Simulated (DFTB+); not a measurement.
**C2H6AlFO: energy and gradient calculation**

The run: energy and gradient calculation of C2H6AlFO. Method and program: GFN1-xTB, R-SCC, dispersion built in, COSMO solvent cs2 (DFTB+ 25.1).

The geometry comes from this level: GFN2-xTB.

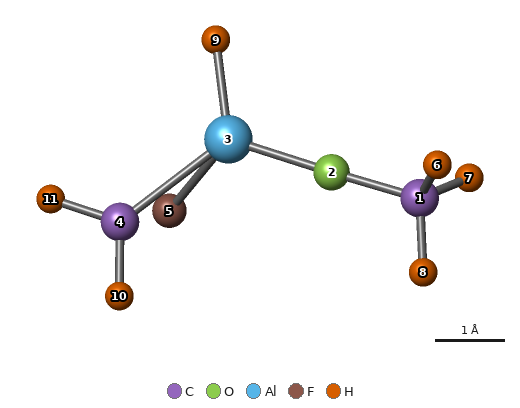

The structure (ball-and-stick view, seen at a tilt; atoms are numbered from 1 in the order of the input). Sticks mark near contacts. Bond lengths as drawn: Al–C 1.99 Å, Al–F 1.93 Å, Al–H 1.51 Å, Al–O 1.64 Å, C–H 1.09 Å and C–O 1.40 Å.

Input (dftb_in.hsd)
```
# GFN1-XTB energy and gradient
Geometry = GenFormat {
  11 C
  C O Al F H
     1  1      0.161970      1.630870      1.561520
     2  2      0.234070      0.462060      0.798390
     3  3      0.353260     -0.923130     -0.077450
     4  1     -0.170230     -1.078050     -1.994110
     5  4     -1.235160     -1.484230     -1.009890
     6  5      1.169280      1.976130      1.807130
     7  5     -0.382580      1.437560      2.488430
     8  5     -0.355320      2.414400      1.003430
     9  5      0.922640     -2.135310      0.618440
    10  5     -0.667850     -0.320380     -2.604460
    11  5     -0.030090     -1.979910     -2.591430
}
Hamiltonian = xTB {
  Method = "GFN1-xTB"
  Solvation = Cosmo {
    Solvent = fromName {
      "cs2"
    }
    RadiiScaling = {
      C = 1.1
      O = 1.1
      Al = 1.1
      F = 1.1
      H = 1.1
    }
    AngularGrid = 302
    FreeEnergyShift [kcal/mol] = 0.0
    Solver = DomainDecomposition {
      MaxMoment = 10
      Accuracy = 1e-08
    }
  }
}
Analysis = {
  PrintForces = Yes
}
Options = {
  WriteResultsTag = Yes
}
ParserOptions = {
  ParserVersion = 14
}
```

Run on 1 thread of AMD EPYC (Zen 3), 144 GiB of memory available, shared host.

Run as:
```bash
dftb+ > dftb.out
```

Output
```
|  DFTB+ development version (commit: a23bfb2)

Reading input file 'dftb_in.hsd'
Parser version: 14

--------------------------------------------------------------------------------

Processed input in HSD format written to 'dftb_pin.hsd'

Starting initialization...
--------------------------------------------------------------------------------
OpenMP threads:              1
Chosen random seed:          432546289
Current stacksize:           unlimited
Mode:                        Static calculation
Self consistent charges:     Yes
SCC-tolerance:                 0.100000E-04
Max. scc iterations:                    100
Shell resolved Hubbard:      Yes
Spin polarisation:           No
Nr. of up electrons:            15.000000
Nr. of down electrons:          15.000000
Periodic boundaries:         No
Electronic solver:           Relatively robust
Mixer:                       Broyden mixer
Mixing parameter:                  0.200000
Nr. of chrg. vec. in memory:            100
Max. SCC-cycles:                        100
tblite library version:      0.3.0
-> parametrization:          GFN1-xTB
-> repulsion:                Yes
-> dispersion:               Yes
-> halogen bonding:          Yes
-> electrostatics:           Yes
   -> isotropic:             Yes
   -> anisotropic:           No
   -> third-order:           Yes
Electronic temperature:              0.950045E-03 H      0.258520E-01 eV
Initial charges:             Set automatically (system chrg:   0.000E+00)
Included shells:             C:  s, p
                             O:  s, p
                            Al:  s, p, d
                             F:  s, p
                             H:  s, s2
Solvation:                   conductor like screening model
Dielectric constant:           2.600000E+00
Free energy shift:             0.000000E+00 H      0.000000E+00 eV
Grid points:                   3.322000E+03 total           302 per atom
Solver:                      domain decomposition
SASA model:                  No
Solvated fields rescaled:    Yes
Extra options:
                             Mulliken analysis
                             Force calculation
Force type                   original

--------------------------------------------------------------------------------

***  Geometry step: 0

 iSCC Total electronic   Diff electronic      SCC error
    1   -0.18611449E+02    0.00000000E+00    0.13421023E+01
    2   -0.18685982E+02   -0.18611449E+02    0.93789118E+00
    3   -0.18690613E+02   -0.74532447E-01    0.37885914E+00
    4   -0.18738578E+02   -0.46312352E-02    0.28597555E+00
    5   -0.18745644E+02   -0.47964736E-01    0.38406602E-01
    6   -0.18746007E+02   -0.70666359E-02    0.22786860E-01
    7   -0.18746169E+02   -0.36276092E-03    0.11585300E-01
    8   -0.18746225E+02   -0.16197534E-03    0.20931773E-02
    9   -0.18746225E+02   -0.56203123E-04    0.20505863E-02
   10   -0.18746227E+02   -0.20967757E-06    0.45254817E-03
   11   -0.18746227E+02   -0.11339034E-05    0.58602219E-04
   12   -0.18746227E+02   -0.50374712E-07    0.14187159E-03
   13   -0.18746227E+02    0.67334156E-08    0.22805295E-04
   14   -0.18746227E+02   -0.71443687E-08    0.15246151E-04
   15   -0.18746227E+02   -0.90068397E-10    0.30382170E-05

Total Energy:                      -18.6272286994 H         -506.8727 eV
Extrapolated to 0K:                -18.6272286994 H         -506.8727 eV
Total Mermin free energy:          -18.6272286994 H         -506.8727 eV
Force related energy:              -18.6272286994 H         -506.8727 eV

Cavity information written to dftbp.cosmo

--------------------------------------------------------------------------------
--------------------------------------------------------------------------------
SCC                                    +       1.10 ( 96.2%)       1.12 ( 96.2%)
Post-SCC processing                    +       0.03 (  2.4%)       0.03 (  2.3%)
Post-geometry optimisation             +       0.01 (  1.0%)       0.01 (  0.9%)
--------------------------------------------------------------------------------
Missing                                +       0.01 (  0.5%)       0.01 (  0.5%)
Total                                  =       1.15 (100.0%)       1.16 (100.0%)
--------------------------------------------------------------------------------
```

File detailed.out
```
Fermi distribution function

Calculation with static geometry

********************************************************************************
 iSCC Total electronic   Diff electronic      SCC error
   15   -0.18746227E+02   -0.90068397E-10    0.30382170E-05
********************************************************************************

 Total charge:    -0.00000000

 Atomic gross charges (e)
 Atom           Charge
    1       0.18393084
    2      -0.54707611
    3       0.50748510
    4       0.03800838
    5      -0.26196702
    6       0.02121172
    7       0.02304729
    8       0.02076849
    9      -0.07263732
   10       0.04444105
   11       0.04278757

Nr. of electrons (up):     30.00000000
Atom populations (up)
 Atom       Population
    1       3.81606916
    2       6.54707611
    3       2.49251490
    4       3.96199162
    5       7.26196702
    6       0.97878828
    7       0.97695271
    8       0.97923151
    9       1.07263732
   10       0.95555895
   11       0.95721243

l-shell populations (up)
 Atom Sh.   l       Population
    1   1   0       0.96238617
    1   2   1       2.85368299
    2   1   0       1.61331829
    2   2   1       4.93375782
    3   1   0       1.03994653
    3   2   1       1.10480492
    3   3   2       0.34776345
    4   1   0       1.11052735
    4   2   1       2.85146427
    5   1   0       1.80236919
    5   2   1       5.45959783
    6   1   0       0.95924714
    6   2   0       0.01954113
    7   1   0       0.95756915
    7   2   0       0.01938355
    8   1   0       0.95959483
    8   2   0       0.01963668
    9   1   0       1.07074775
    9   2   0       0.00188957
   10   1   0       0.93953576
   10   2   0       0.01602319
   11   1   0       0.94112465
   11   2   0       0.01608778

Orbital populations (up)
 Atom Sh.   l   m       Population  Label
    1   1   0   0       0.96238617  s
    1   2   1  -1       0.85769077  p_y
    1   2   1   0       0.95918395  p_z
    1   2   1   1       1.03680827  p_x
    2   1   0   0       1.61331829  s
    2   2   1  -1       1.44799036  p_y
    2   2   1   0       1.66467591  p_z
    2   2   1   1       1.82109155  p_x
    3   1   0   0       1.03994653  s
    3   2   1  -1       0.42797719  p_y
    3   2   1   0       0.41884072  p_z
    3   2   1   1       0.25798701  p_x
    3   3   2  -2       0.08038083  d_xy
    3   3   2  -1       0.05617342  d_yz
    3   3   2   0       0.07902687  d_z2
    3   3   2   1       0.05115281  d_xz
    3   3   2   2       0.08102953  d_x2-y2
    4   1   0   0       1.11052735  s
    4   2   1  -1       1.01283363  p_y
    4   2   1   0       0.89280812  p_z
    4   2   1   1       0.94582252  p_x
    5   1   0   0       1.80236919  s
    5   2   1  -1       1.92963538  p_y
    5   2   1   0       1.75889027  p_z
    5   2   1   1       1.77107218  p_x
    6   1   0   0       0.95924714  s
    6   2   0   0       0.01954113  s2
    7   1   0   0       0.95756915  s
    7   2   0   0       0.01938355  s2
    8   1   0   0       0.95959483  s
    8   2   0   0       0.01963668  s2
    9   1   0   0       1.07074775  s
    9   2   0   0       0.00188957  s2
   10   1   0   0       0.93953576  s
   10   2   0   0       0.01602319  s2
   11   1   0   0       0.94112465  s
   11   2   0   0       0.01608778  s2

Fermi level:                        -0.3190281772 H           -8.6812 eV
Band energy:                       -17.2016610301 H         -468.0810 eV
TS:                                  0.0000000000 H            0.0000 eV
Band free energy (E-TS):           -17.2016610301 H         -468.0810 eV
Extrapolated E(0K):                -17.2016610301 H         -468.0810 eV
Input / Output electrons (q):     30.0000000000     30.0000000000

Energy H0:                         -18.8065238864 H         -511.7516 eV
Energy SCC:                          0.0666435988 H            1.8135 eV
Solvation energy:                   -0.0063463724 H           -0.1727 eV
Total Electronic energy:           -18.7462266600 H         -510.1108 eV
Repulsive energy:                    0.1216210583 H            3.3095 eV
Halogen correction energy:           0.0000000000 H            0.0000 eV
Total energy:                      -18.6272286994 H         -506.8727 eV
Extrapolated to 0:                 -18.6272286994 H         -506.8727 eV
Total Mermin free energy:          -18.6272286994 H         -506.8727 eV
Force related energy:              -18.6272286994 H         -506.8727 eV

Non-constrained calculation

SCC converged

Total Forces
    1     -0.001499494118      0.013342872599      0.007092430290
    2     -0.002532858438     -0.002980832197     -0.001652427066
    3      0.015234518845     -0.024765581262     -0.024283661360
    4      0.001315785479      0.005211816685      0.017210392778
    5     -0.008386278425     -0.002314266872     -0.003902040378
    6      0.002043270466      0.003478046716      0.002266257025
    7     -0.001518711848      0.002127276490      0.003852711891
    8     -0.001541332749      0.004884819294      0.000382637553
    9     -0.003148937939      0.001812852751      0.001091187530
   10     -0.000239797904      0.000272040614     -0.000709610707
   11      0.000273836632     -0.001069044817     -0.001347877556

Maximal derivative component:        0.247656E-01 au

Dipole moment:    0.16216795    0.33496609   -0.45770057 au
Dipole moment:    0.41218984    0.85139894   -1.16335891 Debye
```

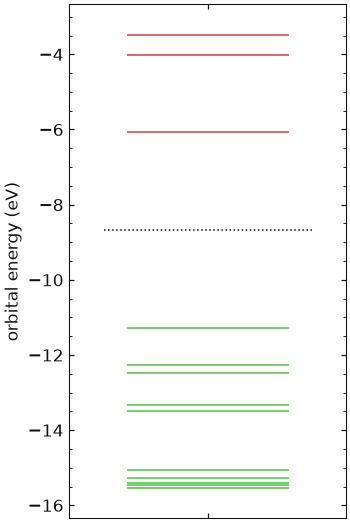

Orbital energies near the frontier; the dotted line parts filled from empty levels, and levels within 0.02 eV of each other stand side by side. Highest filled −11.29 eV, lowest empty −6.08 eV, 5.21 eV apart.

Key numbers

```json
{"quantity": "outcome", "value": "converged"}
{"quantity": "Mermin free energy", "value": "−18.627229 hartree"}
{"quantity": "solvation energy", "value": "−0.006346 hartree"}
{"quantity": "basis functions", "value": "37"}
{"quantity": "largest force", "value": "1.948 eV/Å"}
{"quantity": "HOMO", "value": "−11.29 eV"}
{"quantity": "LUMO", "value": "−6.08 eV"}
{"quantity": "dipole moment", "value": "1.50 D"}
{"quantity": "wall time", "value": "1.2 s"}
{"quantity": "peak memory", "value": "0.071 GiB"}
```

Remarks

Settings chosen away from the usual ones: angular_grid.
